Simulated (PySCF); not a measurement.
**Run report: BSi2H5F2, NMR shielding calculation**

BSi2H5F2, SMILES FB(F)[SiH2][SiH3], computed with GIAO PBE0/pcSseg-1 NMR shielding, non-relativistic, gas phase (PySCF 2.14.0).

The geometry comes from this level: GFN2-xTB. Figures and captions count atoms from 1; the log counts them from 0 in places.

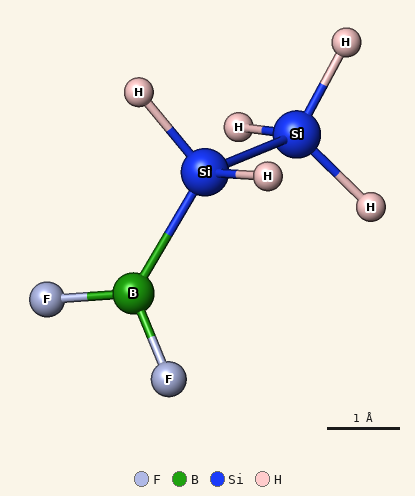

Fig. 1: The structure (ball-and-stick view, seen at a tilt).

**Summary**

- outcome: converged
- total energy: −806.117645 hartree
- HOMO: −8.84 eV
- LUMO: −1.40 eV
- dipole moment: 1.22 D
- isotropic shielding, F: 184.4 ppm
- isotropic shielding, B: 67.9 ppm
- isotropic shielding, Si: 465.3 to 485.7 ppm
- isotropic shielding, H: 28.1 to 28.4 ppm
- hardware: 1 CPU thread, shared host
- wall time: 9 s
- peak memory: 0.59 GiB

**The input**
```
{"job": {"kind": "nmr", "xc": "PBE0", "basis": "pcSseg-1"}, "charge": 0, "multiplicity": 1}
F     -2.459203    -1.203639    -0.771079
B     -1.884372    -0.495151     0.187629
F     -2.342694    -0.825614     1.384192
Si    -0.423331     0.787640    -0.118522
Si     1.671596    -0.222275    -0.052600
H     -0.465421     1.876696     0.869970
H     -0.591741     1.469449    -1.411425
H      2.739458     0.737506    -0.333247
H      1.963488    -0.815217     1.256022
H      1.801103    -1.304739    -1.033468
```

The first line tells a small driver script what to run in PySCF; the rest is the geometry in Å.

Run as:
```bash
OMP_NUM_THREADS=1 python <driver script> task.json out
```

**Output**
```
coarse grid: 9608 points
cycle   1  E = -806.0251067903  dE =  2.188e-01  |g| = 5.975e-01  |ddm| = 2.745e+00
cycle   2  E = -805.9621069859  dE =  6.300e-02  |g| = 9.019e-01  |ddm| = 7.351e-01
cycle   3  E = -806.0825866070  dE = -1.205e-01  |g| = 1.852e-02  |ddm| = 4.510e-01
cycle   4  E = -806.0826439386  dE = -5.733e-05  |g| = 7.693e-03  |ddm| = 2.515e-02
cycle   5  E = -806.0826576295  dE = -1.369e-05  |g| = 1.875e-03  |ddm| = 1.079e-02
cycle   6  E = -806.0826588051  dE = -1.176e-06  |g| = 2.187e-04  |ddm| = 2.863e-03
final grid: 85128 points
cycle   7  E = -806.1176441669  dE = -3.959e-05  |g| = 3.168e-03  |ddm| = 1.315e-02
cycle   8  E = -806.1176439164  dE =  2.505e-07  |g| = 3.339e-03  |ddm| = 4.135e-03
cycle   9  E = -806.1176453992  dE = -1.483e-06  |g| = 5.334e-04  |ddm| = 2.060e-03
cycle  10  E = -806.1176454432  dE = -4.401e-08  |g| = 1.022e-04  |ddm| = 3.838e-04
cycle  11  E = -806.1176454461  dE = -2.879e-09  |g| = 2.017e-05  |ddm| = 1.544e-04
cycle  12  E = -806.1176454461  dE = -7.890e-11  |g| = 9.188e-06  |ddm| = 2.561e-05
```

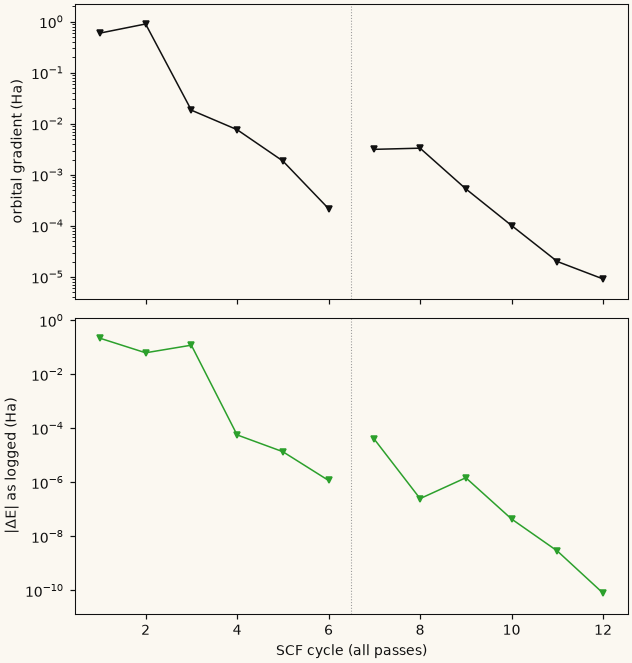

Fig. 2: Convergence of the self-consistent field: orbital gradient and size of the energy change against the SCF cycle. The dotted line marks the change from a coarse to the final integration grid. The first 6 cycles use a coarse grid, the final grid takes over at cycle 7, and the field converges after 12 cycles in all.

```
converged SCF energy = -806.1176454461

GIAO shielding tensors (ppm)
atom      isotropic    diamagn.    paramagn.     s11        s22        s33       span
  0 F      184.366     468.081    -283.714    -37.004    253.395    336.708    373.712
  1 B       67.851     195.777    -127.926     34.270     82.933     86.351     52.081
  2 F      184.411     468.108    -283.697    -37.073    253.333    336.973    374.045
  3 Si     485.660     881.761    -396.101    467.483    485.703    503.794     36.310
  4 Si     465.297     879.974    -414.677    458.688    460.448    476.754     18.066
  5 H       28.439      29.321      -0.882     25.107     25.919     34.293      9.186
  6 H       28.442      29.332      -0.890     25.089     25.941     34.295      9.206
  7 H       28.131      28.721      -0.590     24.732     25.615     34.045      9.313
  8 H       28.152      29.012      -0.861     24.735     26.025     33.695      8.959
  9 H       28.153      29.024      -0.870     24.720     26.070     33.670      8.950
```

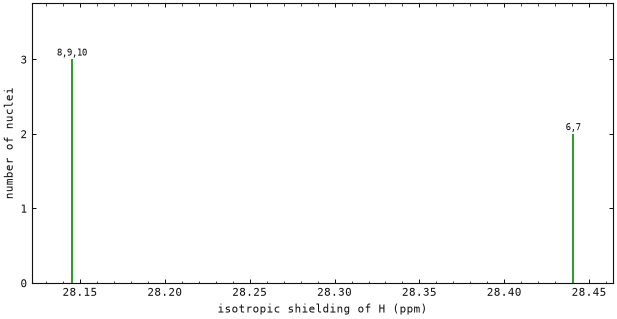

Fig. 3: Isotropic shieldings of the hydrogen nuclei in this fixed geometry, labelled by atom number; shielding grows to the right, so chemical shift grows to the left. The least shielded is H8 (28.1 ppm), the most shielded H7 (28.4 ppm).

Hardware: one thread of Intel Xeon Platinum 8488C. The machine was shared with other jobs.
